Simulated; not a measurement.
## AcAg2Ge2: geometry relaxation

- system: AcAg2Ge2 (I4/mmm, 5 atoms in the cell)
- method: DFT PBEsol, scalar-relativistic, plane waves, PAW, no spin polarisation

The structure was built on a prototype by a generator; it need not be a known phase. It belongs to a series of runs on one base structure; here: volume 24.601 Å³/atom. Figures and captions count atoms from 1; the log counts them from 0 in places.

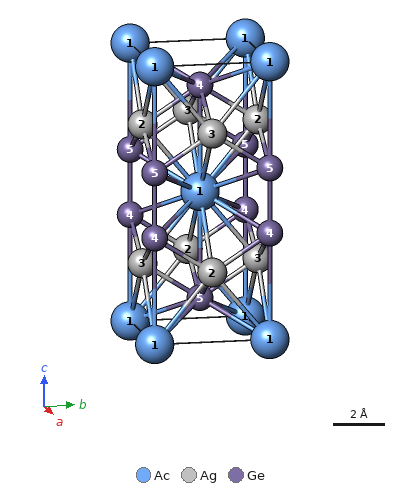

The structure as given in the input (ball-and-stick view of the cell 2 times as large as that of the calculation, set on its symmetry axes, seen at an oblique angle; atoms are numbered from 1 in the order of the input).

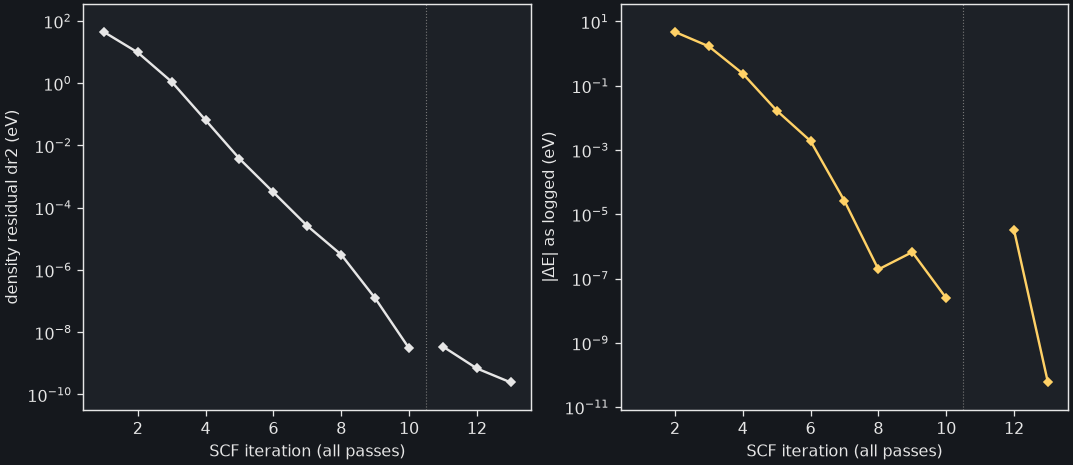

Convergence of the self-consistent field: density residual dr2 and size of the energy change against the SCF iteration. The dotted lines part the SCF passes of the relaxation: geometry steps, rejected trials and re-solves on a re-selected basis. The passes take 10 and 3 iterations.

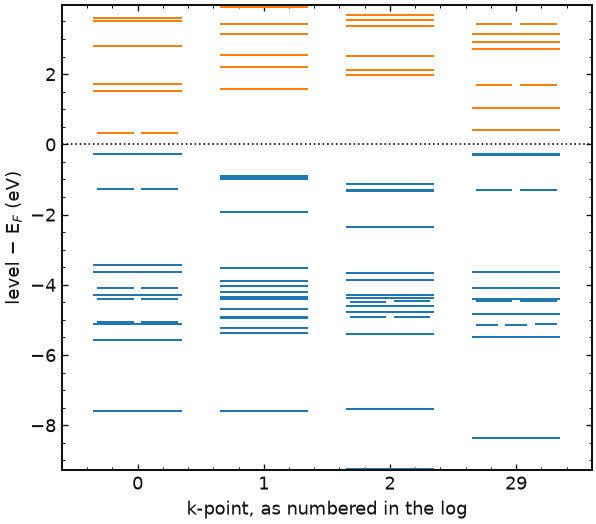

Kohn–Sham levels near the Fermi level (dotted) at the few k-points that the log prints; levels within 0.02 eV of each other stand side by side. The system is metallic on the full mesh.

The input that produced these results follows, with the program's output.

The input:
```yaml
crystal:
  lattice:
    - [-2.3366901769, 2.3366901769, 5.6318785322]
    - [2.3366901769, -2.3366901769, 5.6318785322]
    - [2.3366901769, 2.3366901769, -5.6318785322]
  atoms:
    - { symbol: Ac, position: [0.0, 0.0, 0.0] }
    - { symbol: Ag, position: [0.75, 0.25, 0.5] }
    - { symbol: Ag, position: [0.25, 0.75, 0.5] }
    - { symbol: Ge, position: [0.3826307298, 0.3826307298, 0.0] }
    - { symbol: Ge, position: [0.6173692702, 0.6173692702, 0.0] }
basis:
  ecutwfc: 600
  ecutrho_ratio: 5
kpoints:
  mp_grid: { grid: [6, 6, 6] }
hamiltonian:
  xc: pbesol
scf:
  occupations: { method: gaussian, width: 0.05 }
output:
  forces: true
  stress: true
  eigenvalues: true
relax:
  f_tol: 0.04
  max_steps: 40
  cell: { stress_tol: 0.4, fix: [volume] }
```

Command:
```bash
dft run input.yaml --threads 8 --pin off --max-ram 12288MiB --backend cpu --events-out ev --progress --plain --runs-dir out
```

Output:
```
Engine: dft, aarch64-unknown-linux-gnu
Pseudopotentials: kind: paw
Pseudopotential: Ac, paw, valence charge 21, recommended cutoff 590 eV (normal), Ac.paw
Pseudopotential: Ag, paw, valence charge 19, recommended cutoff 420 eV (normal), Ag.paw
Pseudopotential: Ge, paw, valence charge 14, recommended cutoff 420 eV (normal), Ge.paw
Functional definition: PBEsol
  exchange = pbesol_x
  correlation = pbesol_c
Crystal: 5 atoms, lattice volume = 123.003 Å³
Basis set: ecut = 600 eV, 4127 PW (Γ), exchange–correlation on 120×120×120 points (8 copies of the dense FFT grid, shifted against one another)
Bands: 53, of which v1, the nominal top of the filled ones, is band 44 counted from 1 (43 counted from 0)
Symmetry: 16 space group operations
Space group: I4/mmm (ITA 139), of the structure as read, at distance tolerance 5.0e-5 Å
k-points: 30 of 216
Non-local potential: Ac, projectors of the file, l = 0: 3, l = 1: 3, l = 2: 3, l = 3: 3
Non-local potential: Ag, projectors of the file, l = 0: 3, l = 1: 2, l = 2: 2, l = 3: 1
Non-local potential: Ge, projectors of the file, l = 0: 2, l = 1: 2, l = 2: 3, l = 3: 1
PAW form: soft (Blöchl's): semilocal exchange-correlation on the pseudo side does not see the compensation charge
PAW frozen core: Ac, regenerated for the run's functional, and the local potential with it (the file was generated under x = pbe(κ = 0.804, μ = 0.2195149727645171), c = pbe(β = 0.06672455060314922))
PAW frozen core: Ag, regenerated for the run's functional, and the local potential with it (the file was generated under x = pbe(κ = 0.804, μ = 0.2195149727645171), c = pbe(β = 0.06672455060314922))
PAW frozen core: Ge, regenerated for the run's functional, and the local potential with it (the file was generated under x = pbe(κ = 0.804, μ = 0.2195149727645171), c = pbe(β = 0.06672455060314922))
PAW one-centre angular grid: Ac, 590 points (default); XC on 64 Gauss nodes
PAW one-centre angular grid: Ag, 590 points (default); XC on 64 Gauss nodes
PAW one-centre angular grid: Ge, 590 points (default); XC on 64 Gauss nodes
Initial density: superposition of atomic densities (chi_scale 0.1, normalization cell, long waves kept (reshape's long-wave potential 0.00 eV rms))
Initial wavefunctions: pseudopotential atomic-orbital guess
Functional: x = pbesol(κ = 0.804, μ = 0.12345679012345678), c = pbesol(β = 0.046)
SCF iter   1: F=—  HF=-39418.475115 eV  |F-HF|=—  |Δ(HF+E_count)|=         —  Δρ=1.35e-1  dr2=4.43e1  ethr=3.10e-3  ⟨swp⟩=11.9  Hψ=7535  notcnv=0
preconditioner: auto → Kerker (q_TF=auto, 2.575 Å⁻¹)  [metal: Δε(μ)=0.011 eV  Ē_g=12.685 eV  σ=0.050 eV  W_gap=0.12  n_scr=32 (ndim 8)  ℏωp=25.7 eV  f_vac=0.000  D(μ)=2.78/eV (n_scr^D=14)]
SCF iter   2: F=—  HF=-39413.744881 eV  |F-HF|=—  |Δ(HF+E_count)|=    4.73e0  Δρ=5.33e-2  dr2=9.68e0  ethr=3.10e-3  ⟨swp⟩=3.1  Hψ=3247  notcnv=0  defer=123
preconditioner: auto → Resta (q_TF=auto, 2.575 Å⁻¹)  ε∞=4.4  [insulator: Δε(μ)=0.133 eV  Ē_g=13.949 eV  σ=0.050 eV  W_gap=0.72  n_scr=32 (ndim 8)  ℏωp=25.7 eV  f_vac=0.000  D(μ)=2.41/eV (n_scr^D=10)  ε∞_Penn≈4.4]
SCF iter   3: F=—  HF=-39412.065675 eV  |F-HF|=—  |Δ(HF+E_count)|=    1.68e0  Δρ=1.84e-2  dr2=1.11e0  ethr=3.10e-3  ⟨swp⟩=3.6  Hψ=2708  notcnv=0  defer=114
SCF iter   4: F=—  HF=-39411.827141 eV  |F-HF|=—  |Δ(HF+E_count)|=   2.39e-1  Δρ=4.74e-3  dr2=6.50e-2  ethr=1.28e-3  ⟨swp⟩=3.8  Hψ=2583  notcnv=0  defer=105
SCF iter   5: F=—  HF=-39411.810290 eV  |F-HF|=—  |Δ(HF+E_count)|=   1.69e-2  Δρ=1.40e-3  dr2=3.74e-3  ethr=7.47e-5  ⟨swp⟩=2.9  Hψ=2675  notcnv=0  defer=105
SCF iter   6: F=—  HF=-39411.808390 eV  |F-HF|=—  |Δ(HF+E_count)|=   1.90e-3  Δρ=4.88e-4  dr2=3.12e-4  ethr=4.30e-6  ⟨swp⟩=2.0  Hψ=2369  notcnv=0  defer=105
SCF iter   7: F=—  HF=-39411.808364 eV  |F-HF|=—  |Δ(HF+E_count)|=   2.60e-5  Δρ=1.02e-4  dr2=2.60e-5  ethr=3.58e-7  ⟨swp⟩=2.0  Hψ=2369  notcnv=0  defer=105
SCF iter   8: F=—  HF=-39411.808365 eV  |F-HF|=—  |Δ(HF+E_count)|=   1.92e-7  Δρ=3.38e-5  dr2=3.10e-6  ethr=2.99e-8  ⟨swp⟩=2.0  Hψ=2136  notcnv=0  defer=105
SCF iter   9: F=—  HF=-39411.808364 eV  |F-HF|=—  |Δ(HF+E_count)|=   6.62e-7  Δρ=6.95e-6  dr2=1.24e-7  ethr=3.56e-9  ⟨swp⟩=2.0  Hψ=1978  notcnv=0  defer=105
SCF iter  10: F=-39411.808364 eV  HF=-39411.808364 eV  |F-HF|=2.44e-9  |Δ(HF+E_count)|=   2.45e-8  Δρ=1.20e-6  dr2=3.05e-9  ethr=1.15e-10  ⟨swp⟩=14.8  Hψ=8418  notcnv=0
SCF 1 converged in 10 iterations: F = -39411.808364 eV  dr2 = 3.05e-9
  greatest PAW one-centre occupation: 1.001 electrons in one spin orbital (limit 2), on the Ag atom at site 2 (counted from 0), in its partial waves of l = 0
relax step   1: F+E_penalty+E_count = -39411.80836390 eV  Δ(F+E_penalty+E_count) = +0.000e0 eV  max|allowed force component| = 2.284e-2 eV/Å  Δτ_max = 0.0000 Å  P = -8.973 GPa  Ω = 123.003 Å³  fix = [volume]  reactions: volume -8.973 GPa  (10 SCF iters, dr2 threshold 1.00e-7 eV, accepted)
Initial density: handed on by an earlier stage of this run
Initial wavefunctions: pseudopotential atomic-orbital guess (no wavefunctions were taken with the density)
iter 1 solved again at ethr=5.04e-8 eV; its pass at ethr=3.10e-3 eV (dr2=4.39e-5 eV) is discarded
SCF iter   1: F=—  HF=-39411.808367 eV  |F-HF|=—  |Δ(HF+E_count)|=         —  Δρ=1.24e-6  dr2=3.45e-9  ethr=5.04e-8  ⟨swp⟩=4.2  Hψ=12240  notcnv=0
eigensolver tolerance schedule: the retry pair's looser diagonalisation over-reported the residual by 12722.88 of it (diagonalisation noise at 0.26 of the residual, at the tolerance the schedule requests for it); recorded, not acted on — ethr = c·dr2/N_el stays at c = 1.0e-1
preconditioner: auto → Kerker (q_TF=auto, 2.575 Å⁻¹)  [metal: Δε(μ)=0.005 eV  Ē_g=15.315 eV  σ=0.050 eV  W_gap=0.05  n_scr=32 (ndim 8)  ℏωp=25.7 eV  f_vac=0.000  D(μ)=4.87/eV (n_scr^D=32)]
SCF iter   2: F=—  HF=-39411.808364 eV  |F-HF|=—  |Δ(HF+E_count)|=   3.24e-6  Δρ=5.47e-7  dr2=6.85e-10  ethr=3.68e-12  ⟨swp⟩=7.1  Hψ=9945  notcnv=0
SCF iter   3: F=-39411.808364 eV  HF=-39411.808364 eV  |F-HF|=1.24e-10  |Δ(HF+E_count)|=  5.82e-11  Δρ=3.00e-7  dr2=2.43e-10  ethr=1.00e-12  ⟨swp⟩=2.1  Hψ=4620  notcnv=0
SCF 2 converged in 3 iterations: F = -39411.808364 eV  dr2 = 2.43e-10
relax step   2: F+E_penalty+E_count = -39411.80836390 eV  Δ(F+E_penalty+E_count) = -1.739e-9 eV  max|allowed force component| = 2.284e-2 eV/Å  Δτ_max = 0.0000 Å  P = -8.973 GPa  Ω = 123.003 Å³  fix = [volume]  reactions: volume -8.973 GPa  stress off target by 1.85e-2 GPa on what of the cell is left free  SCF on the basis re-selected at this cell (its energy is not comparable with the rows above)  (3 SCF iters)
basis re-selected at this cell: Δ(F+E_penalty+E_count) = -1.739e-9 eV, ΔP = +0.000 GPa vs the last step (what re-selecting the basis moved, of the pressure what is left beyond the Pulay correction that the steps carried, after the strain that the cell walked since its last selection, with what the two solves' SCF thresholds leave and, on support functions, any second-order correction that the steps lacked; it is no measure of the basis error at this ecutwfc). This SCF's stress stands 1.85e-2 GPa from its target on what of the cell is left free (relax.cell.stress_tol is 4.00e-1 GPa) and its largest allowed force component is 2.28e-2 eV/Å (relax.f_tol is 4.00e-2 eV/Å): within both
SCF converged after 3 iterations
Free energy (F): -39411.808364 eV
Harris-Foulkes:  -39411.808364 eV  (|F-HF|=1.24e-10)
Internal energy: -39411.802282 eV  (E = F + TS)
E sigma→0 (E₀):  -39411.805323 eV
Entropy (-TS):   -0.006082 eV (-1.216 meV/atom)
Fermi energy:    12.401311 eV
--- Per-component energies (eV) ---
  E_band       = -1496.623530
  E_kinetic    = 1664.876141
  E_local      = -13359.900990  (includes V_loc(G=0)·N_el)
  E_nonlocal   = 1635.238875
  E_hartree    = 5631.560472
  E_xc         = -1127.668584
  E_vxc        = -817.489373  (∫ρ·V_xc dr)
  E_paw        = -23104.047499  (= ΣΔE_a)
  E_vpaw       = -1882.470217  (= ΣTr[D̂ρ^β])
  E_aug_tail   = 0.000667  (compensation charges beyond the density's cutoff)
  E_ewald      = -10754.580524
  E_core_change = 2.719159  (= ΣΔE_core)
  E_smearing   = -0.006082  (= −TS)
  E_closure    = 0.000000  (closes the sum)
  Σ components = -39411.808364   (vs F -39411.808364, Δ=0.00e0)
--- Forces (eV/Å), atoms counted from 1 ---
  atom   1  Ac     0.00000000     0.00000000     0.00000000
  atom   2  Ag    -0.00000000     0.00000000     0.00000000
  atom   3  Ag     0.00000000     0.00000000     0.00000000
  atom   4  Ge     0.00000000    -0.00000000    -0.02283921
  atom   5  Ge    -0.00000000     0.00000000     0.02283921
  max |Σ_I F_I| component: 4.51e-17 eV/Å
--- Stress (GPa, compression-positive) ---
       -8.982573      -0.000000       0.000000
       -0.000000      -8.982573      -0.000000
        0.000000       0.000000      -8.954875
  P = ⅓ Tr σ = -8.9733 GPa (-89.733 kbar)
--- Band table (eV; the first three rows and the last of 30) ---
  k-point 0: bands = ["-79.6737", "-79.6723", "-62.5000", "-62.4898", "-62.4898", "-62.4858", "-62.4819", "-43.1787", "-43.1762", "-43.1651", "-43.1651", "-43.1503", "-43.1503", "-23.2567", "-11.9600", "-11.9046", "-11.9046", "-11.8572", "-11.8572", "-11.8447", "-11.8434", "-11.8397", "-11.8365", "-11.8322", "-2.9528", "-2.8273", "-2.8273", "2.4395", "4.8087", "6.8293", "7.2688", "7.3297", "7.3297", "7.9927", "7.9927", "8.1221", "8.3204", "8.3222", "8.7629", "8.9594", "11.1139", "11.1139", "12.1194", "12.7181", "12.7181", "13.9291", "14.1211", "15.2049", "15.9008", "16.0117", "17.0314", "17.1550", "17.2470"]
  k-point 1: bands = ["-79.6735", "-79.6725", "-62.5000", "-62.4898", "-62.4898", "-62.4858", "-62.4819", "-43.1784", "-43.1765", "-43.1655", "-43.1611", "-43.1544", "-43.1500", "-23.2549", "-11.9599", "-11.9049", "-11.9047", "-11.8575", "-11.8571", "-11.8445", "-11.8436", "-11.8393", "-11.8367", "-11.8320", "-2.9415", "-2.8941", "-2.8677", "2.7627", "4.8150", "7.0194", "7.1767", "7.4608", "7.4821", "7.7070", "7.9998", "8.0582", "8.2005", "8.3565", "8.5197", "8.8714", "10.4861", "11.4232", "11.4643", "11.4961", "13.9753", "14.6063", "14.9342", "15.5335", "15.8419", "16.2999", "16.7107", "17.0180", "17.1718"]
  k-point 2: bands = ["-79.6732", "-79.6728", "-62.5000", "-62.4898", "-62.4898", "-62.4857", "-62.4819", "-43.1777", "-43.1771", "-43.1662", "-43.1625", "-43.1531", "-43.1494", "-23.2512", "-11.9598", "-11.9058", "-11.9050", "-11.8580", "-11.8569", "-11.8439", "-11.8433", "-11.8385", "-11.8373", "-11.8315", "-2.9780", "-2.9474", "-2.9206", "3.1567", "4.8518", "6.9937", "7.4712", "7.4833", "7.6387", "7.7827", "7.9087", "7.9256", "8.0300", "8.1222", "8.5290", "8.7335", "10.0327", "11.0850", "11.1095", "11.2610", "14.3885", "14.5194", "14.9153", "15.7601", "15.9437", "16.0763", "16.7019", "17.0572", "17.3230"]
  k-point 29: bands = ["-79.6737", "-79.6723", "-62.5000", "-62.4898", "-62.4898", "-62.4858", "-62.4819", "-43.1787", "-43.1762", "-43.1651", "-43.1651", "-43.1503", "-43.1503", "-23.2566", "-11.9602", "-11.9053", "-11.9053", "-11.8565", "-11.8565", "-11.8455", "-11.8425", "-11.8389", "-11.8375", "-11.8318", "-2.9945", "-2.8261", "-2.8261", "3.0020", "4.0296", "6.9083", "7.2589", "7.2589", "7.2736", "7.5783", "7.9518", "7.9518", "7.9944", "8.3221", "8.7629", "11.1102", "11.1102", "12.1085", "12.1311", "12.8037", "13.4251", "14.0998", "14.0998", "15.1149", "15.3270", "15.5310", "15.8289", "15.8289", "16.4229"]
--- Relaxed structure (1 steps of the walk, 1 accepted, 1 SCFs on fresh bases) ---
  F+E_penalty+E_count = -39411.80836390 eV   max|allowed force component| = 2.284e-2 eV/Å   (the final SCF, on the basis selected at the relaxed cell)
  cell:  # Å, volume = 123.0030 Å³
    - [-2.3366901769, 2.3366901769, 5.6318785322]
    - [2.3366901769, -2.3366901769, 5.6318785322]
    - [2.3366901769, 2.3366901769, -5.6318785322]
  atoms:
    - { symbol: Ac, position: [0.0, 0.0, 0.0] }
    - { symbol: Ag, position: [0.7500000000000001, 0.24999999999999994, 0.5000000000000001] }
    - { symbol: Ag, position: [0.24999999999999994, 0.7500000000000001, 0.5000000000000001] }
    - { symbol: Ge, position: [0.3826307298, 0.3826307298, 0.0] }
    - { symbol: Ge, position: [0.6173692702, 0.6173692702, 0.0] }
```

Trajectory as extended XYZ (Å, eV, eV/Å), 2 frames, from step=1 to step=2:
```
5
Lattice="-2.3367 2.3367 5.6319 2.3367 -2.3367 5.6319 2.3367 2.3367 -5.6319" Properties=species:S:1:pos:R:3:forces:R:3 step=1 energy=-39411.80836 pressure_GPa=-8.97
Ac    0.0000    0.0000    0.0000    0.0000   0.0000   0.0000
Ag    0.0000    2.3367    2.8159    0.0000   0.0000   0.0000
Ag    2.3367    0.0000    2.8159    0.0000   0.0000   0.0000
Ge    0.0000    0.0000    4.3099    0.0000   0.0000  -0.0228
Ge    0.0000    0.0000    6.9539    0.0000   0.0000   0.0228
5
Lattice="-2.3367 2.3367 5.6319 2.3367 -2.3367 5.6319 2.3367 2.3367 -5.6319" Properties=species:S:1:pos:R:3:forces:R:3 step=2 energy=-39411.80836 pressure_GPa=-8.97
Ac    0.0000    0.0000    0.0000    0.0000   0.0000   0.0000
Ag    0.0000    2.3367    2.8159    0.0000   0.0000   0.0000
Ag    2.3367    0.0000    2.8159    0.0000   0.0000   0.0000
Ge    0.0000    0.0000    4.3099    0.0000   0.0000  -0.0228
Ge    0.0000    0.0000    6.9539    0.0000   0.0000   0.0228
```

Results in brief:

```json
{"quantity": "outcome", "value": "converged"}
{"quantity": "space group (tolerance 0.01 Å)", "value": "I4/mmm (139)"}
{"quantity": "electrons treated", "value": "87"}
{"quantity": "free energy", "value": "−39411.8084 eV"}
{"quantity": "Fermi energy", "value": "12.401 eV"}
{"quantity": "gap on the k-point mesh", "value": "none (metallic)"}
{"quantity": "pressure", "value": "−8.97 GPa"}
{"quantity": "final volume", "value": "123.00 Å³"}
{"quantity": "largest force (length of the vector) at the end", "value": "0.023 eV/Å"}
{"quantity": "final cell", "value": "a = 6.530 Å, b = 6.530 Å, c = 6.530 Å, α = 138.06°, β = 138.06°, γ = 60.81°"}
{"quantity": "hardware", "value": "8 threads of Arm Neoverse N1, 60 GiB of memory available, shared host"}
{"quantity": "wall time", "value": "16 s (CPU time 1.9 min)"}
{"quantity": "peak memory", "value": "1.3 GiB"}
```

Notes:

Spin–orbit coupling is left out, which matters for Ac. The cell is under a tension of 9.0 GPa at this level, so it is not at its equilibrium volume.
